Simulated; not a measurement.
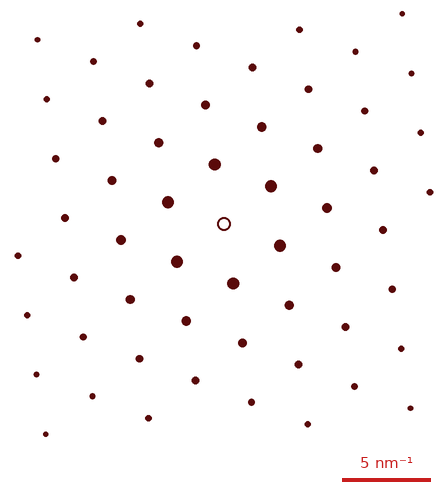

Simulated selected-area electron diffraction pattern (100 kV, kinematic approximation, thin crystal, B = 0.3 Å² for all atoms).

Phase: Dy, space group Im-3m (No. 229), a = 4.10 Å. Structure: coordinates from a relaxation at fixed volume with the program, DFT PBE, scalar-relativistic, plane waves, PAW; the starting structure was generated, so it need not be a known form of this composition.

Determine the zone axis from the geometry of the pattern.

The spots form a hexagonal net with both shortest vectors at d = 2.90 Å, 60.0° apart. They index as -1 1 0 and -1 0 1, so the zone axis is [111] (or an equivalent direction of <111>).

Time and hardware: the PBE fixed-volume relaxation behind this (2 atoms in its input) took 92 s (wall time) on 2 threads (processor not recorded). The program was a development build.
